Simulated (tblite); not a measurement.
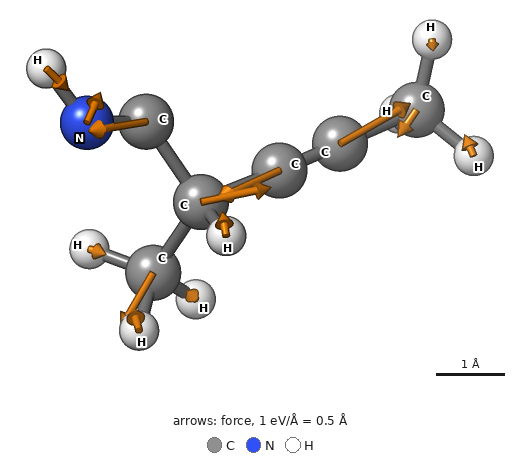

Starting geometry of C₆H₈N (multiplicity 2) with the computed forces as orange arrows. A ball-and-stick model, seen at a tilt.

Computed with GFN2-xTB geometry optimisation, gas phase in tblite 0.8.0. 

> Is this structure relaxed? If not, where do the atoms go?

It isn't relaxed: the largest force vector, on a C atom, is 2.86 eV/Å. The final displacements have little in common with the starting forces (cosine between the two patterns 0.24). Over 202 geometry steps the energy falls by 40.6 kJ/mol. The largest move after the best rigid fit is that of the N atom, 1.22 Å. By element the largest moves are N 1.22 Å, H 0.94 Å, C 0.55 Å. Near-neighbour distances that change, for instance: C–C 1.497 → 1.455 Å, C–H 1.124 → 1.088 Å, C–C 1.480 → 1.447 Å, C–C 1.504 → 1.535 Å. Among the angles between lasting bonds that change: C–C–N 120.7° → 129.7°, C–C–H 113.2° → 105.6°, C–C–C 106.2° → 111.6°. Among other motions, groups turn about C–C by about 135°, C–C by about 45°.

Time and hardware: the GFN2-xTB geometry optimisation behind this (15 atoms in its input) took 0.82 s of wall time on one thread of Arm Neoverse V2, with a peak memory of 0.18 GiB. The host was shared with other jobs, which can slow a run.
